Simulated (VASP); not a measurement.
# From one sheet to two: 1T-ZrSe2 monolayer, part 4 of 5

What are the lattice, gap and band positions of 1T-ZrSe2 monolayer, and what does a second sheet change?

VASP 6.6.1, plane waves and PAW; the level of theory is named at each step.

So far, least gap on mesh and path (eV): step 4 (potential and states of the slab, PBE with D3(BJ)) 0.360; step 7 (with spin-orbit coupling) 0.204.

### Step 11. A rigid stacking

Level of this step: PBE with D3(BJ); plane waves and PAW (Zr_sv, Se) (VASP).

INCAR

```
SYSTEM = ZrSe2
PREC = Normal
ENCUT = 350
EDIFF = 1E-05
NELM = 120
ISMEAR = 0
SIGMA = 0.03
LREAL = .FALSE.
ALGO = Fast
GGA = PE
IVDW = 12
NBANDS = 30
LASPH = .TRUE.
LORBIT = 11
LWAVE = .FALSE.
LCHARG = .FALSE.
KPAR = 4
IDIPOL = 3
LDIPOL = .TRUE.
DIPOL = 0.5 0.5 0.5
```

POSCAR

```
ZrSe2
1.0
    3.7511859214      0.0000000000      0.0000000000
   -1.8755929607      3.2486223022      0.0000000000
    0.0000000000      0.0000000000     26.4882414904
Zr Se
2 4
Direct
    0.0000000000      0.0000000000      0.3811902900
    0.0000000000      0.0000000000      0.6188097100
    0.3333333300      0.6666666700      0.3208971000
    0.6666666700      0.3333333300      0.4414834700
    0.6666666700      0.3333333300      0.5585165300
    0.3333333300      0.6666666700      0.6791029000
```

KPOINTS

```
Automatic mesh
0
Gamma
9 9 1
0 0 0
```

Potentials, in the order of the species: Zr_sv and Se (PBE family, release 64).

Command:

```sh
$ mpirun -np 4 vasp_std
```

Log:

```text
[... set-up lines as in an earlier step ...]
 entering main loop
       N       E                     dE             d eps       ncg     rms          rms(c)
DAV:   1     0.335823540461E+03    0.33582E+03   -0.18115E+04   880   0.975E+02
DAV:   2    -0.516268895114E+01   -0.34099E+03   -0.33242E+03   970   0.272E+02
DAV:   3    -0.398740502941E+02   -0.34711E+02   -0.34134E+02  1090   0.747E+01
DAV:   4    -0.421060987932E+02   -0.22320E+01   -0.22261E+01  1156   0.168E+01
[...]
RMM:  23    -0.390172184535E+02   -0.36493E-04   -0.11440E-04  1032   0.530E-02    0.526E-02
RMM:  24    -0.390172314525E+02   -0.12999E-04   -0.24525E-05   663   0.263E-02    0.263E-02
RMM:  25    -0.390172359309E+02   -0.44784E-05   -0.60629E-06   543   0.156E-02
   1 F= -.40972588E+02 E0= -.40972588E+02  d E =-.631742E-07
```

The job ended after 45 s (4 MPI ranks of Intel Xeon Platinum 8259CL at 2.50GHz (Skylake/Cascade Lake), shared host; peak memory 0.91 GiB; 2.6 min of CPU time).

Parts of OUTCAR (step 11):

```text
 Edisp (eV)   -1.95535

  Total      -0.38070    -0.38070     0.64445     0.00000    -0.00000     0.00000
  in kB      -1.88960    -1.88960     3.19875     0.00000    -0.00000     0.00000
  external pressure =       -0.19 kB  Pullay stress =        0.00 kB

 POSITION                                       TOTAL-FORCE (eV/Angst)
 -----------------------------------------------------------------------------------
      0.00000      0.00000     10.09706        -0.000000      0.000000      0.059703
      0.00000      0.00000     16.39118        -0.000000      0.000000     -0.059703
     -0.00000      2.16575      8.50000        -0.000000     -0.000000     -0.015695
      1.87559      1.08287     11.69412         0.000000      0.000000     -0.354455
      1.87559      1.08287     14.79412         0.000000     -0.000000      0.354455
     -0.00000      2.16575     17.98824        -0.000000     -0.000000      0.015695
 -----------------------------------------------------------------------------------
    total drift:                               -0.000001      0.000000     -0.000000

  FREE ENERGIE OF THE ION-ELECTRON SYSTEM (eV)
  ---------------------------------------------------
  free  energy   TOTEN  =       -40.9725881944 eV

  energy  without entropy=      -40.9725881312  energy(sigma->0) =      -40.97258816

[... 2 parts as in an earlier step ...]

[... 1 further part left out ...]
[key lines of the parts left out:]
E-fermi :  -0.7063
```

Energy at zero smearing: -40.97259 eV.

### Step 12. A rigid stacking

INCAR is that of step 11.

POSCAR

```
ZrSe2
1.0
    3.7511859214      0.0000000000      0.0000000000
   -1.8755929607      3.2486223022      0.0000000000
    0.0000000000      0.0000000000     26.4882414904
Zr Se
2 4
Direct
    0.0000000000      0.0000000000      0.3811902900
    0.3333333300      0.6666666700      0.6188097100
    0.3333333300      0.6666666700      0.3208971000
    0.6666666700      0.3333333300      0.4414834700
    0.0000000000      1.0000000000      0.5585165300
    0.6666666700      0.3333333300      0.6791029000
```

KPOINTS is that of step 11.

Command:

```sh
$ mpirun -np 4 vasp_std
```

Log:

```text
[... set-up lines as in an earlier step ...]
 entering main loop
       N       E                     dE             d eps       ncg     rms          rms(c)
DAV:   1     0.336405333595E+03    0.33641E+03   -0.18133E+04   880   0.976E+02
DAV:   2    -0.466088558701E+01   -0.34107E+03   -0.33234E+03   968   0.270E+02
DAV:   3    -0.396009744172E+02   -0.34940E+02   -0.34575E+02  1056   0.754E+01
DAV:   4    -0.422782878827E+02   -0.26773E+01   -0.26713E+01  1210   0.172E+01
[...]
RMM:  18    -0.391336131949E+02   -0.91806E-04   -0.34045E-04  1112   0.649E-02    0.149E-02
RMM:  19    -0.391336983957E+02   -0.85201E-04   -0.20697E-04  1049   0.539E-02    0.402E-02
RMM:  20    -0.391336965713E+02    0.18245E-05   -0.52629E-05   834   0.310E-02
   1 F= -.41094538E+02 E0= -.41094538E+02  d E =-.903950E-13
```

Wall time 33 s (4 MPI ranks); peak memory 0.91 GiB.

From OUTCAR (step 12):

```text
 Edisp (eV)   -1.96084

  Total      -0.29821    -0.29821    -0.53367     0.00000     0.00000     0.00000
  in kB      -1.48019    -1.48019    -2.64889     0.00000     0.00000     0.00000
  external pressure =       -1.87 kB  Pullay stress =        0.00 kB

 POSITION                                       TOTAL-FORCE (eV/Angst)
 -----------------------------------------------------------------------------------
      0.00000      0.00000     10.09706         0.000000      0.000000      0.027533
     -0.00000      2.16575     16.39118        -0.000000     -0.000000     -0.042282
     -0.00000      2.16575      8.50000         0.000000      0.000000      0.009253
      1.87559      1.08287     11.69412        -0.000000      0.000000      0.023663
      0.00000      0.00000     14.79412         0.000000      0.000000     -0.016295
      1.87559      1.08287     17.98824         0.000000      0.000000     -0.001871
 -----------------------------------------------------------------------------------
    total drift:                                0.000027     -0.000013     -0.000048

  FREE ENERGIE OF THE ION-ELECTRON SYSTEM (eV)
  ---------------------------------------------------
  free  energy   TOTEN  =       -41.0945383183 eV

  energy  without entropy=      -41.0945383183  energy(sigma->0) =      -41.09453832

[... 2 parts as in an earlier step ...]

[... 1 further part left out ...]
[key lines of the parts left out:]
E-fermi :  -0.6502
```

Energy at zero smearing: -41.09454 eV.

### Step 13. Relaxing the bilayer

The lowest stacking relaxes at the monolayer's lattice.

INCAR, as its differences from that of step 12:

```diff
@@ -3,3 +3,3 @@
 ENCUT = 350
-EDIFF = 1E-05
+EDIFF = 1E-06
 NELM = 120
@@ -17,2 +17,8 @@
 KPAR = 4
+IBRION = 2
+NSW = 50
+ISIF = 2
+EDIFFG = -0.015
+POTIM = 0.4
+MAXMIX = 40
 IDIPOL = 3
```

POSCAR

```
ZrSe2
1.0
    3.7511859214      0.0000000000      0.0000000000
   -1.8755929607      3.2486223022      0.0000000000
    0.0000000000      0.0000000000     26.4882414904
Zr Se
2 4
Direct
    0.0000000000      0.0000000000      0.3811902900
    0.0000000000      0.0000000000      0.6188097100
    0.3333333300      0.6666666700      0.3208971000
    0.6666666700      0.3333333300      0.4414834700
    0.3333333300      0.6666666700      0.5585165300
    0.6666666700      0.3333333300      0.6791029000
```

KPOINTS is that of step 12.

Command:

```sh
$ mpirun -np 4 vasp_std
```

Log:

```text
[... set-up lines as in an earlier step ...]
 entering main loop
       N       E                     dE             d eps       ncg     rms          rms(c)
[... 5 cycles as in an earlier step ...]
RMM:   6    -0.391142439757E+02    0.32245E+01   -0.10476E+01   834   0.123E+01    0.785E+00
RMM:   7    -0.392081852550E+02   -0.93941E-01   -0.41173E+00   954   0.675E+00    0.258E+00
RMM:   8    -0.391968000123E+02    0.11385E-01   -0.10823E+00   869   0.454E+00    0.161E+00
RMM:   9    -0.391444445680E+02    0.52355E-01   -0.45813E-01   939   0.294E+00    0.755E-01
RMM:  10    -0.391467233890E+02   -0.22788E-02   -0.10514E-01  1032   0.130E+00    0.393E-01
RMM:  11    -0.391483818550E+02   -0.16585E-02   -0.38551E-02  1083   0.666E-01    0.328E-01
RMM:  12    -0.391498151829E+02   -0.14333E-02   -0.25323E-02   964   0.749E-01    0.352E-01
RMM:  13    -0.391489903849E+02    0.82480E-03   -0.10108E-02   948   0.453E-01    0.652E-02
RMM:  14    -0.391495120299E+02   -0.52165E-03   -0.53521E-03  1104   0.212E-01    0.734E-02
RMM:  15    -0.391497009403E+02   -0.18891E-03   -0.16059E-03  1099   0.135E-01    0.630E-02
RMM:  16    -0.391504279735E+02   -0.72703E-03   -0.27573E-03  1009   0.249E-01    0.196E-01
RMM:  17    -0.391502324979E+02    0.19548E-03   -0.41528E-04   968   0.112E-01    0.152E-01
RMM:  18    -0.391500740109E+02    0.15849E-03   -0.10031E-03  1022   0.113E-01    0.667E-02
RMM:  19    -0.391500989011E+02   -0.24890E-04   -0.24138E-04  1115   0.537E-02    0.518E-02
RMM:  20    -0.391501167943E+02   -0.17893E-04   -0.14498E-04  1110   0.443E-02    0.418E-02
RMM:  21    -0.391501612738E+02   -0.44480E-04   -0.81137E-05  1079   0.344E-02    0.254E-02
RMM:  22    -0.391501964539E+02   -0.35180E-04   -0.53124E-05  1094   0.289E-02    0.349E-02
RMM:  23    -0.391501981600E+02   -0.17060E-05   -0.13632E-05   854   0.170E-02    0.282E-02
RMM:  24    -0.391501997988E+02   -0.16388E-05   -0.72180E-05  1069   0.329E-02    0.998E-03
RMM:  25    -0.391502042314E+02   -0.44326E-05   -0.68908E-06   741   0.115E-02    0.116E-02
RMM:  26    -0.391502100083E+02   -0.57769E-05   -0.22187E-06   567   0.624E-03    0.955E-03
WARNING in EDDRMM: call to ZHEGV failed, returncode =   6  3     10
RMM:  27    -0.391502134137E+02   -0.34055E-05   -0.28604E-06   552   0.609E-03    0.620E-03
RMM:  28    -0.391502140155E+02   -0.60181E-06   -0.72212E-07   477   0.400E-03
   1 F= -.41111633E+02 E0= -.41111633E+02  d E =-.411116E+02
 curvature:   0.00 expect dE= 0.000E+00 dE for cont linesearch  0.000E+00
 trial: gam= 0.00000 g(F)=  0.423E-03 g(S)=  0.000E+00 ort = 0.000E+00 (trialstep = 0.100E+01)
 search vector abs. value=  0.423E-03
 bond charge predicted
       N       E                     dE             d eps       ncg     rms          rms(c)
DAV:   1    -0.391501260834E+02    0.87330E-04   -0.37049E-02   822   0.130E+00    0.506E-02
RMM:   2    -0.391502692293E+02   -0.14315E-03   -0.16836E-03   799   0.226E-01    0.793E-02
RMM:   3    -0.391502408965E+02    0.28333E-04   -0.61977E-04   760   0.123E-01    0.305E-02
RMM:   4    -0.391502101368E+02    0.30760E-04   -0.80052E-05   758   0.560E-02    0.126E-02
RMM:   5    -0.391502379110E+02   -0.27774E-04   -0.38335E-05   898   0.239E-02    0.143E-02
RMM:   6    -0.391502397020E+02   -0.17910E-05   -0.13888E-05   932   0.158E-02    0.146E-02
RMM:   7    -0.391502421378E+02   -0.24358E-05   -0.31115E-06   598   0.815E-03    0.113E-02
RMM:   8    -0.391502425343E+02   -0.39644E-06   -0.13483E-06   464   0.508E-03
   2 F= -.41112018E+02 E0= -.41112018E+02  d E =-.385696E-03
[... from here on, the cycles between the ionic steps are left out ...]
   3 F= -.41112733E+02 E0= -.41112733E+02  d E =-.110053E-02
   4 F= -.41112195E+02 E0= -.41112195E+02  d E =-.562618E-03
   5 F= -.41112844E+02 E0= -.41112844E+02  d E =-.121110E-02
   6 F= -.41113108E+02 E0= -.41113108E+02  d E =-.264451E-03
   7 F= -.41113833E+02 E0= -.41113833E+02  d E =-.988967E-03
   8 F= -.41114935E+02 E0= -.41114935E+02  d E =-.209075E-02
[...]
WARNING in EDDRMM: call to ZHEGV failed, returncode =   6  3     17
[...]
WARNING in EDDRMM: call to ZHEGV failed, returncode =   6  3     11
   9 F= -.41115739E+02 E0= -.41115739E+02  d E =-.289553E-02
  10 F= -.41116166E+02 E0= -.41116166E+02  d E =-.426765E-03
  11 F= -.41116765E+02 E0= -.41116765E+02  d E =-.102569E-02
[...]
WARNING in EDDRMM: call to ZHEGV failed, returncode =   6  3     11
  12 F= -.41117925E+02 E0= -.41117925E+02  d E =-.218549E-02
[...]
WARNING in EDDRMM: call to ZHEGV failed, returncode =   8  4     15
  13 F= -.41119853E+02 E0= -.41119853E+02  d E =-.411374E-02
[...]
WARNING in EDDRMM: call to ZHEGV failed, returncode =   6  3     12
  14 F= -.41122972E+02 E0= -.41122972E+02  d E =-.723249E-02
  15 F= -.41125547E+02 E0= -.41125547E+02  d E =-.980784E-02
  16 F= -.41125542E+02 E0= -.41125542E+02  d E =-.980314E-02
 curvature: -29.81 expect dE=-0.648E-02 dE for cont linesearch -0.202E-04
 ZBRENT: accuracy reached
 trial: gam=-0.17916 g(F)=  0.217E-03 g(S)=  0.000E+00 ort = 0.136E-03 (trialstep = 0.142E+01)
 search vector abs. value=  0.105E-02
 bond charge predicted
       N       E                     dE             d eps       ncg     rms          rms(c)
DAV:   1    -0.391169278573E+02   -0.10877E-02   -0.84786E-02   720   0.156E+00    0.107E-01
RMM:   2    -0.391173070415E+02   -0.37918E-03   -0.46248E-03   795   0.303E-01    0.977E-02
RMM:   3    -0.391173760663E+02   -0.69025E-04   -0.60821E-04   866   0.115E-01    0.601E-02
RMM:   4    -0.391172243830E+02    0.15168E-03   -0.44007E-04   851   0.670E-02    0.267E-02
RMM:   5    -0.391172247685E+02   -0.38554E-06   -0.17575E-04   952   0.364E-02    0.132E-02
RMM:   6    -0.391172141130E+02    0.10655E-04   -0.21895E-05   802   0.190E-02    0.282E-02
RMM:   7    -0.391172174266E+02   -0.33135E-05   -0.12271E-05   817   0.142E-02    0.185E-02
RMM:   8    -0.391172235287E+02   -0.61022E-05   -0.33510E-05   852   0.143E-02    0.169E-02
RMM:   9    -0.391172341521E+02   -0.10623E-04   -0.46551E-06   608   0.104E-02    0.126E-02
RMM:  10    -0.391172373076E+02   -0.31555E-05   -0.20766E-06   496   0.583E-03    0.108E-02
RMM:  11    -0.391172370710E+02    0.23660E-06   -0.70712E-07   471   0.394E-03
  17 F= -.41125673E+02 E0= -.41125673E+02  d E =-.130401E-03
 trial-energy change:   -0.000130  1 .order   -0.000134   -0.000274    0.000006
 step:   1.3881(harm=  1.3881)  dis= 0.00478  next Energy=   -41.125676 (dE=-0.134E-03)
 reached required accuracy - stopping structural energy minimisation
```

Elapsed: 5.1 min, on 4 MPI ranks; peak memory 0.98 GiB; 18 min of CPU time.

OUTCAR, selected parts (step 13):

```text
   NELECT =      48.0000    total number of electrons

 Edisp (eV)   -2.00970

 E-fermi :  -0.6686

 k-point     1 :       0.0000    0.0000    0.0000
  band No.  band energies     occupation
    ...
     20      -1.4230      2.00000
     21      -0.9440      2.00000
     22      -0.9440      2.00000
     23      -0.8159      2.00000
     24      -0.8159      2.00000
     25       0.2402      0.00000
     26       0.2402      0.00000
     27       0.2594      0.00000
     28       0.2594      0.00000
     29       0.6831      0.00000
    ...

 Edisp (eV)   -2.00844

  Total      -0.34507    -0.34507    -0.32295     0.00000    -0.00000    -0.00000
  in kB      -1.71276    -1.71276    -1.60299     0.00000    -0.00000    -0.00000
  external pressure =       -1.68 kB  Pullay stress =        0.00 kB

 POSITION                                       TOTAL-FORCE (eV/Angst)
 -----------------------------------------------------------------------------------
      0.00000      0.00000     10.21675        -0.000000      0.000000     -0.001025
      0.00000      0.00000     16.27149        -0.000000     -0.000000      0.001025
     -0.00000      2.16575      8.61787        -0.000000     -0.000000      0.011309
      1.87559      1.08287     11.81130        -0.000000      0.000000     -0.007985
     -0.00000      2.16575     14.67694         0.000000     -0.000000      0.007985
      1.87559      1.08287     17.87037         0.000000      0.000000     -0.011309
 -----------------------------------------------------------------------------------
    total drift:                                0.000000     -0.000000     -0.000000

  FREE ENERGIE OF THE ION-ELECTRON SYSTEM (eV)
  ---------------------------------------------------
  free  energy   TOTEN  =       -41.1256728567 eV

  energy  without entropy=      -41.1256728567  energy(sigma->0) =      -41.12567286

 vacuum level on the upper side and lower side of the slab         4.654         4.654

[... 10 parts as in an earlier step ...]

[... 9 further parts left out ...]
```

CONTCAR:

```
ZrSe2
   1.00000000000000
     3.7511859213999998    0.0000000000000000    0.0000000000000000
    -1.8755929606999999    3.2486223021999998    0.0000000000000000
     0.0000000000000000    0.0000000000000000   26.4882414904000001
  Zr              Se
     2     4
Direct
     0.0000000000000000    0.0000000000000000    0.3857089665280781
     0.0000000000000000    0.0000000000000000    0.6142910334719218
     0.3333333300000021    0.6666666699999979    0.3253470767667860
     0.6666666699999979    0.3333333300000021    0.4459071837241547
     0.3333333300000021    0.6666666699999979    0.5540928162758453
     0.6666666699999979    0.3333333300000021    0.6746529232332141
```

Step by step:

| step | energy less that of the first step (eV) | largest force (eV/Å) |
| --- | --- | --- |
| 1 | 0.0000 | 0.0554 |
| 2 | -0.0004 | 0.0487 |
| 3 | -0.0011 | 0.0669 |
| 4 | -0.0006 | 0.1701 |
| 5 | -0.0012 | 0.0989 |
| 6 | -0.0015 | 0.0963 |
| 7 | -0.0022 | 0.0916 |
| 8 | -0.0033 | 0.0847 |
| 9 | -0.0041 | 0.1244 |
| 10 | -0.0045 | 0.1252 |
| 11 | -0.0051 | 0.1208 |
| 12 | -0.0063 | 0.1093 |
| 13 | -0.0082 | 0.1145 |
| 14 | -0.0113 | 0.0849 |
| 15 | -0.0139 | 0.0353 |
| 16 | -0.0139 | 0.0379 |
| 17 | -0.0140 | 0.0113 |

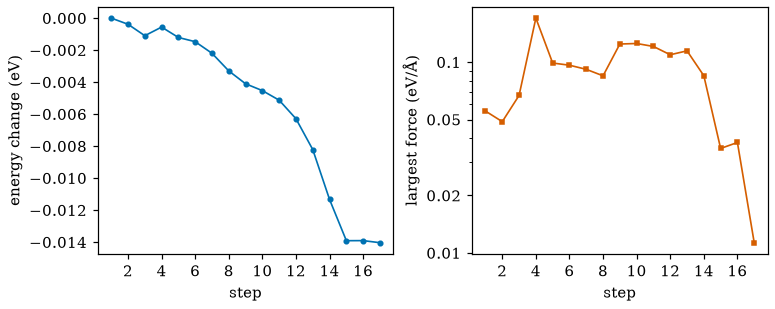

Energy and largest force along the relaxation.

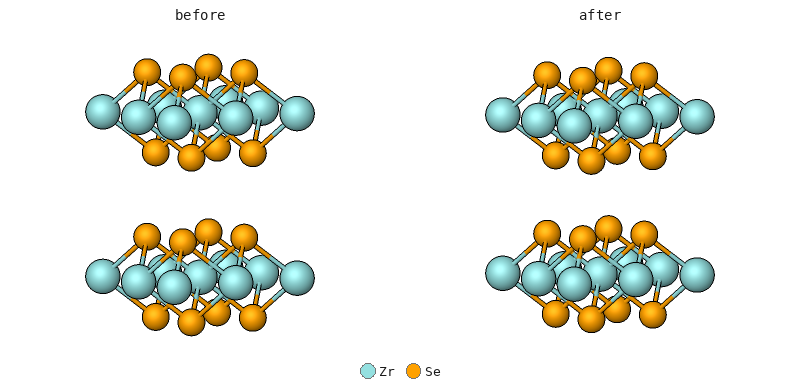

The structure before and after the relaxation, drawn at the same scale.

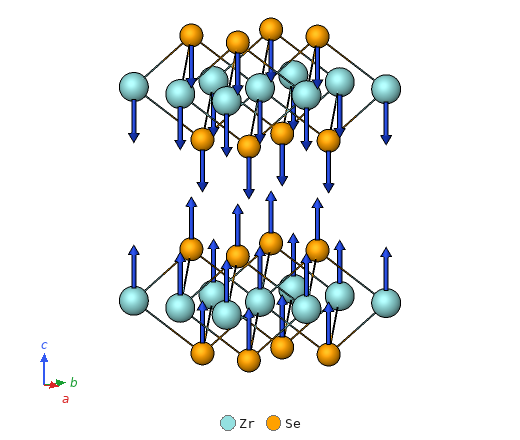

Displacements in the relaxation, exaggerated; the longest in the cell stands for 0.12 Å. 2×2×1 cells are drawn. Some periodic images of atoms are drawn too.

The atoms that moved most (Å):

| atom | dx | dy | dz | length |
| --- | --- | --- | --- | --- |
| Zr2 | 0.000 | 0.000 | -0.120 | 0.120 |
| Zr1 | 0.000 | 0.000 | 0.120 | 0.120 |
| Se3 | 0.000 | 0.000 | 0.118 | 0.118 |
| Se6 | 0.000 | 0.000 | -0.118 | 0.118 |
| Se4 | 0.000 | 0.000 | 0.117 | 0.117 |
| Se5 | 0.000 | 0.000 | -0.117 | 0.117 |

Final coordinates:

```xyz
6
Lattice="3.7512 0.0000 0.0000 -1.8756 3.2486 0.0000 0.0000 0.0000 26.4882" Properties=species:S:1:pos:R:3
Zr    0.0000    0.0000   10.2168
Zr    0.0000    0.0000   16.2715
Se    0.0000    2.1657    8.6179
Se    1.8756    1.0829   11.8113
Se    0.0000    2.1657   14.6769
Se    1.8756    1.0829   17.8704
```

Numbers from this step:

```yaml
electronic_cycles: 209
free_energy_toten: -41.13 eV
fermi_energy: -0.6686 eV
dipole_moment: 0, 0, 0 e·Å
gap_on_the_k_mesh: 0.3022 eV
least_direct_gap_on_the_k_mesh: 1.056 eV
```

The run ended after 17 ionic steps, 0.014 eV below its first step, once the forces on the free atoms met EDIFFG = -0.015.

[end of part 4 of 5]

[Lines on the potential files, build, host, timing and source positions are cut from VASP's logs without a mark.]

[Logs are printed without paths, hosts, clocks, repeated set-up lines and the standing remarks that a program may print on its own settings, such as how far it seeks lower states.]

[Hosts, paths, dates, database ids (printed as entryN), source tags and the programs' standing remarks are cut or masked in the printed files.]

[Runs that stopped without an error message from VASP are left out.]

[In band tables of VASP the shares of atoms and orbitals are scaled to a sum of 1 inside the atoms' spheres.]
